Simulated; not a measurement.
# GePH6ClO: geometry relaxation

The run: geometry relaxation of GePH6ClO. Method and program: RKS PBE0-D4/def2-SVP.

The input holds or restrains some coordinates. It belongs to a series of runs on one base structure; here: pulled along the bonds that form and break, towards end A. Figures and captions count atoms from 1; the log counts them from 0 in places.

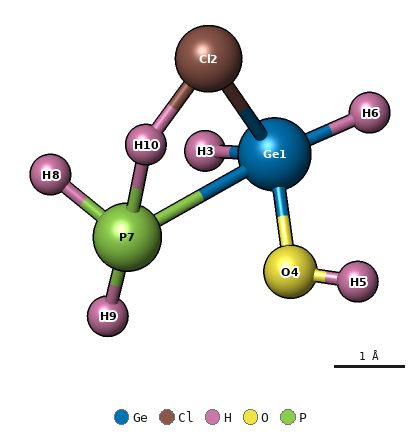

Fig. 1: The starting structure (ball-and-stick view, seen at a tilt; atoms are numbered from 1 in the order of the input). Sticks mark near contacts. Bond lengths as drawn: Cl–Ge 2.57 Å, Cl–H 1.54 Å, Ge–H 1.55 Å, Ge–O 1.77 Å, Ge–P 2.57 Å, H–O 1.01 Å and H–P 1.42 to 1.60 Å.

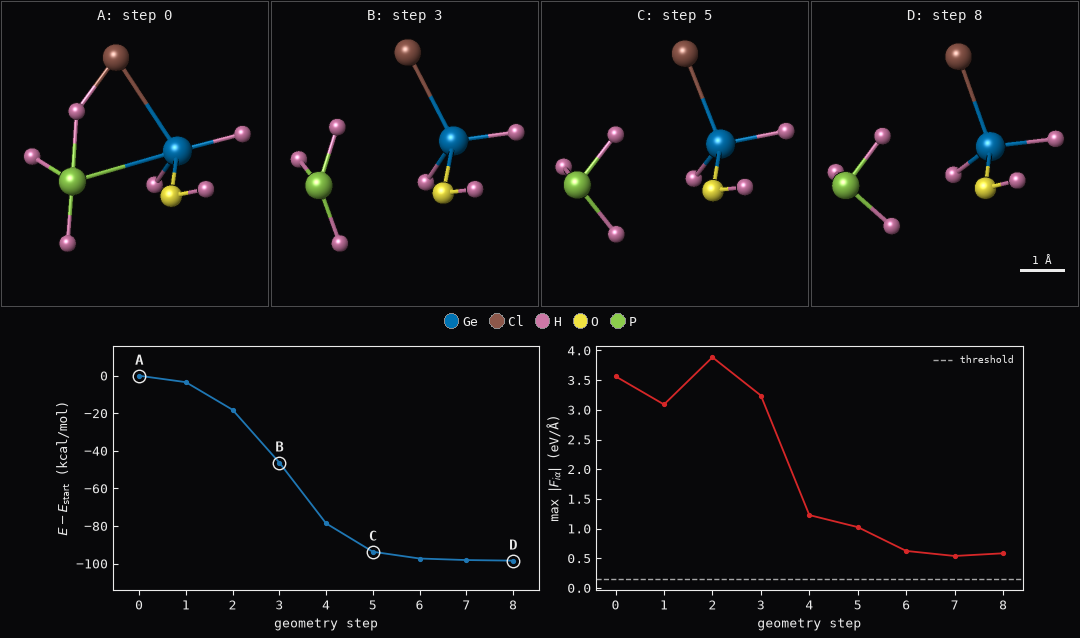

Fig. 2: Frames of the restrained relaxation (ball-and-stick view, seen at a tilt) above the curves, on which the letters mark them (the first geometry is step 0 here and step 1 in the log).

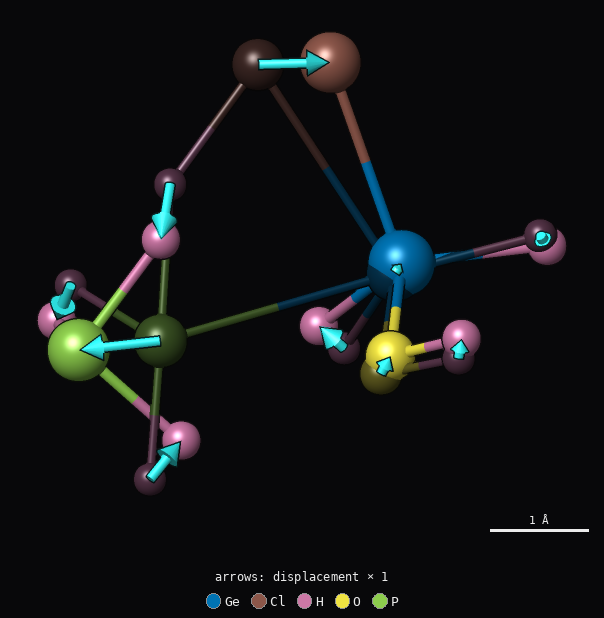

Fig. 3: Start (faint) and end (solid) with the displacements as teal arrows, at true length (ball-and-stick view, seen at a tilt). The two geometries are laid on each other by the best rigid fit. The atom that moves furthest after the best rigid fit is P7 (0.84 Å). By element the largest moves are P 0.84 Å, Cl 0.74 Å, H 0.66 Å, O 0.21 Å, Ge 0.12 Å. Distances before and after: Cl2–H10 1.538 → 2.571 Å, Ge1–P7 2.570 → 3.488 Å, Ge1–Cl2 2.570 → 2.203 Å, P7–H10 1.601 → 1.420 Å. Bonds break: Cl2–H10 (1.54 → 2.57 Å), Ge1–P7 (2.57 → 3.49 Å). Among the angles that change: H9–P7–H10 176.8° → 96.2°, H8–P7–H10 67.8° → 93.8°, H8–P7–H9 109.4° → 94.2°. The energy falls by 98.4 kcal/mol in 8 geometry steps. The largest force component goes from 3.6 to 0.58 eV/Å. (Atoms are counted from 1 in the order of the input.)

The input and output of the run follow.

### Input file
```yaml
crystal:
  periodic: [false, false, false]
  atoms:
    - { symbol: Ge, position_ang: [0.0, 0.0, 0.0] }
    - { symbol: Cl, position_ang: [0.0, 0.0, 2.57] }
    - { symbol: H, position_ang: [1.4616, 0.0, -0.5162] }
    - { symbol: O, position_ang: [-0.8337, 1.4443, -0.5894] }
    - { symbol: H, position_ang: [-1.7915, 1.2136, -0.8118] }
    - { symbol: H, position_ang: [-0.73, -1.2648, -0.5162] }
    - { symbol: P, position_ang: [0.9634, 2.2405, 0.8104] }
    - { symbol: H, position_ang: [2.0756, 1.9989, 1.6596] }
    - { symbol: H, position_ang: [1.3811, 3.0092, -0.3082] }
    - { symbol: H, position_ang: [0.5752, 1.3377, 2.0743] }
basis:
  gaussian: { orbitals: def2-SVP }
hamiltonian:
  xc: pbe0
  dispersion: d4
relax:
  f_tol: 0.15
  max_steps: 25
  restrain:
    - { distance: [0, 6], at: 3.47, k: 30.0 }
    - { distance: [9, 1], at: 2.57, k: 30.0 }
    - { distance: [0, 1], at: 2.22, k: 30.0 }
    - { distance: [9, 6], at: 1.42, k: 30.0 }
```

Launch command:
```bash
dft run input.yaml --threads 4 --pin off --max-ram 5120MiB --backend cpu --events-out ev --progress --plain --runs-dir out
```

### What the program printed
```
The last accepted step is kept in [file] (removed where the run ends without a failure and the disk answers)
Engine: dft, aarch64-unknown-linux-gnu
Functional definition: PBE0
  parameter a = 0.25
  parameter kappa = 0.804
  parameter beta = 0.06672455060314922
  exchange = (1 - a)*pbe_x(kappa = kappa, mu = beta*pi^2/3) + a*exact_x
  correlation = pbe_c(beta = beta)
1155 factors; integrals over basis functions are off by at most 3.6e-4 eV
mean field evaluation 1: about -80433.9649 eV, gradient 4.9e1 eV
mean field evaluation 2: about -80410.2088 eV, gradient 1.2e2 eV
mean field evaluation 4: about -80438.4069 eV, gradient 5.7e0 eV
mean field evaluation 8: about -80438.4963 eV, gradient 1.3e-1 eV
mean field evaluation 16: about -80438.4964 eV, gradient 6.0e-5 eV
mean field -80438.49638613 eV, -2956.0602190193 hartree, gradient 6.0e-5 eV, S^2 0.000000; 0 other end points of the search recorded, 0 dependent functions left out
the calculation of the forces begins
reference -80438.49641290 eV, -2956.0602200029 hartree; 39, 39 occupied and 73, 73 virtual orbitals, 1155 factors
relax step   1: F+E_penalty+E_count = -80438.72535481 eV  Δ(F+E_penalty+E_count) = +0.000e0 eV  max|allowed force component| = 3.565e0 eV/Å  E_restraint = 30.44941607 eV  max|allowed force component, restraints' pulls added| = 3.007e1 eV/Å  Δτ_max = 0.0000 Å  (28 SCF iters, accepted)
  distance Ge 0 - P 6 = 2.5700 Å
  distance H 9 - Cl 1 = 1.5382 Å
  distance Ge 0 - Cl 1 = 2.5700 Å
  distance H 9 - P 6 = 1.6010 Å
these checks for a lower state are left out or cut short: starts, cluster_reference, orbital_swaps, neighbouring_geometries, increment
1155 factors; integrals over basis functions are off by at most 4.2e-4 eV
mean field -80438.65070870 eV, -2956.0658902690 hartree, gradient 1.1e-5 eV, S^2 0.000000; 0 other end points of the search recorded, 0 dependent functions left out
[... from here on the field's lines of each further geometry are left out, up to the last ...]
relax step   2: F+E_penalty+E_count = -80438.87323298 eV  Δ(F+E_penalty+E_count) = -1.479e-1 eV  max|allowed force component| = 3.091e0 eV/Å  E_restraint = 13.83748576 eV  max|allowed force component, restraints' pulls added| = 1.991e1 eV/Å  Δτ_max = 0.1949 Å  (38 SCF iters, accepted)
relax step   3: F+E_penalty+E_count = -80439.51124769 eV  Δ(F+E_penalty+E_count) = -6.380e-1 eV  max|allowed force component| = 3.886e0 eV/Å  E_restraint = 4.21130174 eV  max|allowed force component, restraints' pulls added| = 1.201e1 eV/Å  Δτ_max = 0.1949 Å  (35 SCF iters, accepted)
relax step   4: F+E_penalty+E_count = -80440.72913429 eV  Δ(F+E_penalty+E_count) = -1.218e0 eV  max|allowed force component| = 3.242e0 eV/Å  E_restraint = 0.70634096 eV  max|allowed force component, restraints' pulls added| = 6.750e0 eV/Å  Δτ_max = 0.1949 Å  (30 SCF iters, accepted)
relax step   5: F+E_penalty+E_count = -80442.13219193 eV  Δ(F+E_penalty+E_count) = -1.403e0 eV  max|allowed force component| = 1.228e0 eV/Å  E_restraint = 0.04542119 eV  max|allowed force component, restraints' pulls added| = 1.817e0 eV/Å  Δτ_max = 0.1948 Å  (30 SCF iters, accepted)
relax step   6: F+E_penalty+E_count = -80442.78699573 eV  Δ(F+E_penalty+E_count) = -6.548e-1 eV  max|allowed force component| = 1.026e0 eV/Å  E_restraint = 0.03357163 eV  max|allowed force component, restraints' pulls added| = 1.547e0 eV/Å  Δτ_max = 0.1929 Å  (29 SCF iters, accepted)
relax step   7: F+E_penalty+E_count = -80442.94298662 eV  Δ(F+E_penalty+E_count) = -1.560e-1 eV  max|allowed force component| = 6.247e-1 eV/Å  E_restraint = 0.01313799 eV  max|allowed force component, restraints' pulls added| = 6.267e-1 eV/Å  Δτ_max = 0.1940 Å  (28 SCF iters, accepted)
relax step   8: F+E_penalty+E_count = -80442.97862839 eV  Δ(F+E_penalty+E_count) = -3.564e-2 eV  max|allowed force component| = 5.399e-1 eV/Å  E_restraint = 0.00952245 eV  max|allowed force component, restraints' pulls added| = 3.713e-1 eV/Å  Δτ_max = 0.1997 Å  (28 SCF iters, accepted)
the calculation of the forces begins
reference -80442.78166864 eV, -2956.2177002467 hartree; 39, 39 occupied and 73, 73 virtual orbitals, 1155 factors
relax step   9: F+E_penalty+E_count = -80442.99205528 eV  Δ(F+E_penalty+E_count) = -1.343e-2 eV  max|allowed force component| = 5.849e-1 eV/Å  E_restraint = 0.00928330 eV  max|allowed force component, restraints' pulls added| = 6.759e-2 eV/Å  Δτ_max = 0.0607 Å  (25 SCF iters, accepted)
  distance Ge 0 - P 6 = 3.4884 Å
  distance H 9 - Cl 1 = 2.5714 Å
  distance Ge 0 - Cl 1 = 2.2033 Å
  distance H 9 - P 6 = 1.4204 Å
1155 factors; integrals over basis functions are off by at most 5.3e-4 eV
mean field -80442.78164313 eV, -2956.2176993094 hartree, gradient 7.0e-5 eV, S^2 0.000000; 1 other end points of the search recorded, 0 dependent functions left out
the calculation of the forces begins
reference -80442.78166864 eV, -2956.2177002467 hartree; 39, 39 occupied and 73, 73 virtual orbitals, 1155 factors
Total energy: -80442.99208078 eV, -2956.2254327504 hartree
Atom 0 at    -0.047688    -0.099751     0.044596 Å, force    -0.343758    -0.584911     0.236626 eV/Å
Atom 1 at    -0.414472    -0.481403     2.183347 Å, force     0.042093     0.036105    -0.459341 eV/Å
Atom 2 at     1.442194     0.137706    -0.165308 Å, force    -0.053134     0.002232    -0.008154 eV/Å
Atom 3 at    -0.969359     1.311006    -0.491414 Å, force     0.060979     0.022902    -0.009013 eV/Å
Atom 4 at    -1.895906     1.107474    -0.665637 Å, force     0.036287    -0.025558     0.035260 eV/Å
Atom 5 at    -0.609339    -1.343554    -0.666799 Å, force     0.018658    -0.020177     0.009679 eV/Å
Atom 6 at     1.362490     2.873869     1.201180 Å, force     0.259155     0.509065     0.158312 eV/Å
Atom 7 at     2.528126     2.071253     1.400215 Å, force    -0.014488    -0.000865    -0.004601 eV/Å
Atom 8 at     1.227116     2.521337    -0.170030 Å, force    -0.027668     0.016753     0.032887 eV/Å
Atom 9 at     0.478538     1.881464     1.702350 Å, force     0.021875     0.044455     0.008345 eV/Å
Dipole moment:    -0.107275    -0.325518    -0.459816 e Å
```

### Trajectory as extended XYZ (Å, eV, eV/Å), 9 frames, from step=1 to step=9
```
10
Properties=species:S:1:pos:R:3:forces:R:3 step=1 energy=-80438.72536
Ge    0.0000    0.0000    0.0000    2.6045   1.1297  -0.1135
Cl    0.0000    0.0000    2.5700   -0.0639  -0.7547  -0.1121
H     1.4616    0.0000   -0.5162   -0.2956  -1.2390  -0.3932
O    -0.8337    1.4443   -0.5894   -3.5649  -0.9158  -1.4018
H    -1.7915    1.2136   -0.8118    1.4916   0.7168   0.0710
H    -0.7300   -1.2648   -0.5162   -0.4293   0.0409   0.7910
P     0.9634    2.2405    0.8104    0.5484   0.5753   1.2797
H     2.0756    1.9989    1.6596    1.3208   0.3814  -0.7270
H     1.3811    3.0092   -0.3082    0.0536  -0.0188   0.3775
H     0.5752    1.3377    2.0743   -1.6652   0.0842   0.2284
10
Properties=species:S:1:pos:R:3:forces:R:3 step=2 energy=-80438.87323
Ge   -0.0436   -0.1170    0.0247    2.4369   3.0909   0.8656
Cl   -0.0679   -0.1649    2.5256   -0.2055  -0.7198  -1.4379
H     1.4497   -0.0183   -0.5175   -0.9244  -0.7230   0.4234
O    -0.8435    1.4097   -0.5870   -1.3025  -1.6143  -0.1727
H    -1.7875    1.2189   -0.8144    0.8091   0.3771   0.1822
H    -0.7447   -1.2815   -0.5127   -1.1360  -1.2999  -0.0268
P     1.0204    2.4082    0.8916    0.2833   0.6805   2.3279
H     2.1061    2.0041    1.6601    2.0832   0.7074  -0.5656
H     1.3882    3.0191   -0.3111   -0.1078  -0.5202  -0.1926
H     0.6245    1.5010    2.0133   -1.9363   0.0214  -1.4035
10
Properties=species:S:1:pos:R:3:forces:R:3 step=3 energy=-80439.51125
Ge   -0.0741   -0.2044    0.0714    2.1483   3.8858   0.9690
Cl   -0.1341   -0.3337    2.4541   -0.1978  -0.5007  -1.9520
H     1.4317   -0.0219   -0.5021   -1.1977  -0.5144   0.8127
O    -0.8429    1.3818   -0.5784   -0.1212  -1.9715   0.5315
H    -1.7798    1.2213   -0.8094    0.4390   0.1880   0.2208
H    -0.7641   -1.3071   -0.5185   -1.4045  -1.9292  -0.5633
P     1.0807    2.5617    0.9670    0.4183   2.6519   2.6000
H     2.1438    2.0167    1.6534    2.4432   0.5879  -0.5524
H     1.3846    3.0054   -0.3209   -0.2296  -1.4352  -0.6563
H     0.6559    1.6597    1.9560   -2.2980  -0.9627  -1.4100
10
Properties=species:S:1:pos:R:3:forces:R:3 step=4 energy=-80440.72913
Ge   -0.0821   -0.2398    0.1077    1.3322   3.2416   0.0693
Cl   -0.1798   -0.4601    2.3773   -0.0753  -0.1495  -1.5340
H     1.4070   -0.0291   -0.4796   -1.0370  -0.4147   0.8873
O    -0.8378    1.3508   -0.5635    0.2191  -1.8183   0.7517
H    -1.7719    1.2211   -0.8022    0.2888   0.0363   0.2244
H    -0.7869   -1.3387   -0.5279   -0.9914  -1.4493  -0.4301
P     1.1367    2.7304    1.0471    0.8124   2.9491   2.2717
H     2.1966    2.0318    1.6366    1.8462   0.5132  -0.7151
H     1.3766    2.9607   -0.3376   -0.3667  -1.8204  -0.1599
H     0.6433    1.7522    1.9146   -2.0283  -1.0880  -1.3654
10
Properties=species:S:1:pos:R:3:forces:R:3 step=5 energy=-80442.13219
Ge   -0.0640   -0.2023    0.1117   -0.0040   1.2284  -0.5405
Cl   -0.2086   -0.5540    2.3054    0.0334   0.1589  -0.9149
H     1.3856   -0.0428   -0.4388   -0.3443  -0.1606   0.6125
O    -0.8377    1.3282   -0.5423    0.2507  -1.0497   0.5921
H    -1.7664    1.2125   -0.7882    0.1231  -0.0839   0.1830
H    -0.8006   -1.3567   -0.5224   -0.3062  -0.4814  -0.0575
P     1.1985    2.8863    1.1462    0.8672   0.9495   0.9112
H     2.2785    2.0606    1.5945    0.8442   0.6116  -0.5933
H     1.3487    2.8504   -0.3209   -0.4235  -1.1322   1.0213
H     0.5678    1.7972    1.8273   -1.0407  -0.0406  -1.2138
10
Properties=species:S:1:pos:R:3:forces:R:3 step=6 energy=-80442.78700
Ge   -0.0507   -0.1473    0.0870   -0.2926  -0.2474  -0.1473
Cl   -0.2227   -0.5860    2.2557    0.0513   0.2956  -0.6726
H     1.4043   -0.0384   -0.3828   -0.0502   0.0027   0.3217
O    -0.8514    1.3339   -0.5154    0.0812  -0.3096   0.2655
H    -1.7726    1.1969   -0.7647   -0.0166  -0.0802   0.1009
H    -0.7974   -1.3471   -0.5080   -0.0496  -0.0797  -0.0774
P     1.2552    2.9085    1.2099    0.2834   0.0209   0.0728
H     2.4045    2.1138    1.5483    0.0829   0.2942  -0.3065
H     1.2993    2.7241   -0.2488   -0.1421  -0.3701   1.0259
H     0.4331    1.8209    1.6912    0.0523   0.4736  -0.5830
10
Properties=species:S:1:pos:R:3:forces:R:3 step=7 energy=-80442.94299
Ge   -0.0423   -0.1259    0.0485   -0.1375  -0.3661   0.2565
Cl   -0.2345   -0.5535    2.2119    0.0054   0.1832  -0.5717
H     1.4452    0.0133   -0.3046   -0.2084   0.0012   0.1048
O    -0.8939    1.3452   -0.4716    0.1002  -0.1641   0.0875
H    -1.8073    1.1750   -0.7263   -0.0513  -0.0586   0.0529
H    -0.7658   -1.3258   -0.5669   -0.0078  -0.1104  -0.1461
P     1.2815    2.8953    1.2141    0.2756   0.2938  -0.3757
H     2.4592    2.1349    1.5071   -0.0786   0.0137   0.0011
H     1.2751    2.5397   -0.1937   -0.0372   0.1047   0.6247
H     0.3844    1.8813    1.6541    0.1396   0.1026  -0.0340
10
Properties=species:S:1:pos:R:3:forces:R:3 step=8 energy=-80442.97863
Ge   -0.0697   -0.1123    0.0494    0.0629  -0.4694   0.3606
Cl   -0.3600   -0.5005    2.2020   -0.0495  -0.0022  -0.5399
H     1.4231    0.1443   -0.1555   -0.1233  -0.0726  -0.0400
O    -0.9649    1.3306   -0.4401   -0.0626  -0.0838  -0.0699
H    -1.8762    1.1285   -0.6802   -0.0343   0.0199   0.0271
H    -0.6163   -1.3473   -0.6873   -0.0636   0.0102   0.0393
P     1.3469    2.8719    1.1785    0.2518   0.4905   0.1370
H     2.5080    2.0779    1.4385   -0.0298   0.0147  -0.0412
H     1.2602    2.5044   -0.1966    0.0001   0.0114   0.1221
H     0.4506    1.8820    1.6638    0.0483   0.0811   0.0050
10
Properties=species:S:1:pos:R:3:forces:R:3 step=9 energy=-80442.99205
Ge   -0.0477   -0.0998    0.0446   -0.3438  -0.5849   0.2366
Cl   -0.4145   -0.4814    2.1833    0.0421   0.0361  -0.4593
H     1.4422    0.1377   -0.1653   -0.0531   0.0022  -0.0082
O    -0.9694    1.3110   -0.4914    0.0610   0.0229  -0.0090
H    -1.8959    1.1075   -0.6656    0.0363  -0.0256   0.0353
H    -0.6093   -1.3436   -0.6668    0.0187  -0.0202   0.0097
P     1.3625    2.8739    1.2012    0.2592   0.5091   0.1583
H     2.5281    2.0713    1.4002   -0.0145  -0.0009  -0.0046
H     1.2271    2.5213   -0.1700   -0.0277   0.0168   0.0329
H     0.4785    1.8815    1.7024    0.0219   0.0445   0.0083
```

### Key numbers

| quantity | value |
| --- | --- |
| outcome | converged under the restraints of the input |
| total energy | −80442.9921 eV |
| mean-field energy | −80442.7817 eV |
| largest force (length of the vector) at the end, held atoms and coordinates included | 0.719 eV/Å |
| hardware | 4 threads of Arm Neoverse V1, 24 GiB of memory available, shared host |
| wall time | 21 s (CPU time 75 s) |
| peak memory | 0.28 GiB |
